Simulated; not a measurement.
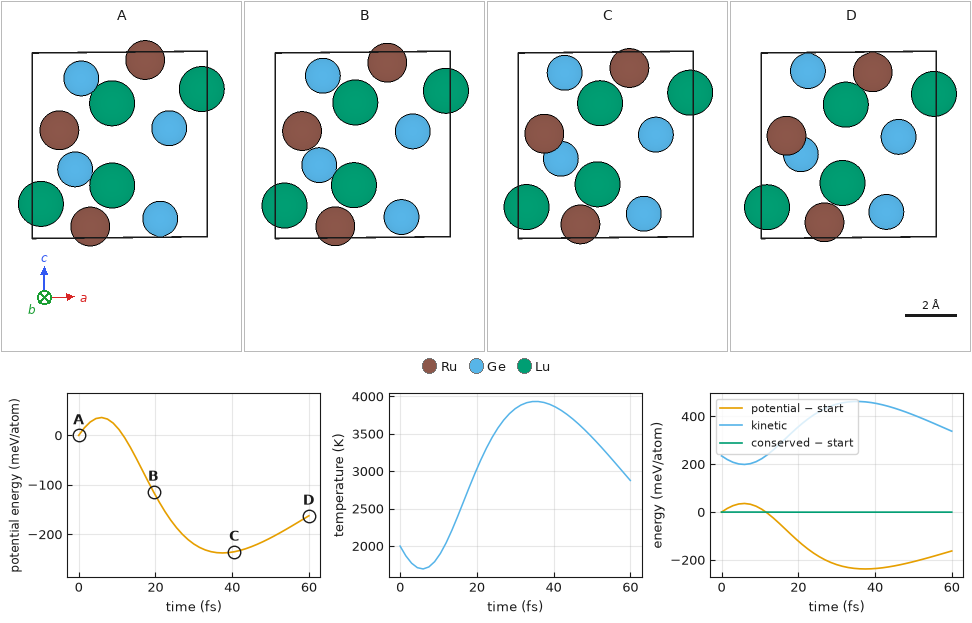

A Born-Oppenheimer molecular dynamics run of a defect cell of composition Lu$_{4}$Ge$_{4}$Ru$_{3}$ (11 atoms in the cell), 60 fs long. Frames (A at 0 fs, B at 19.5 fs, C at 40 fs, D at 60 fs) and the history of the run. A spheres-only model of the simulation cell, seen along the b axis.

The calculation used DFT, PAW plane waves, PBE. Set-up: plane-wave cutoff 420 eV; k-point mesh 2 × 4 × 2; Fermi-Dirac smearing 0.05 eV; Nosé-Hoover thermostat (NVT); set temperature 2000 K; time step 1.5 fs.

### Describe the run.

Over the second half the temperature averages 3577 K (spread ±344 K). That is above the set 2000 K, because the structure releases potential energy faster than the thermostat removes it. The potential energy is still drifting at the end, so the run hasn't reached equilibrium. The potential energy in the second half lies on average 213 meV per atom below the first frame. The first frame is far from relaxed (forces up to 7.4 eV/Å), so much of the motion is the structure settling. Root-mean-square distances from the starting positions over the second half, with the common drift of all atoms taken out: Ge 0.45 Å, Ru 0.31 Å, Lu 0.24 Å. The run lasts only 60 fs, too short to tell vibration from diffusion. The conserved quantity stays between −0.28 and 0.14 meV per atom of its start. A straight-line fit has a slope that amounts to −0.19 meV per atom over 60 fs (under 0.1 % of the mean kinetic energy), and the ripple about it is 0.1 % of the kinetic energy's fluctuation. With a drift under 2 % and a ripple under 7 %, the integration is accurate.

Limits of the set-up: the k-point mesh is coarse for a cell with partly filled bands; the periodic images lie only 4.2 Å apart, so the values are limited by the cell's size.

The run took 8.7 min on 2 threads of Arm Neoverse V1 (shared host), peak memory 1 GiB.
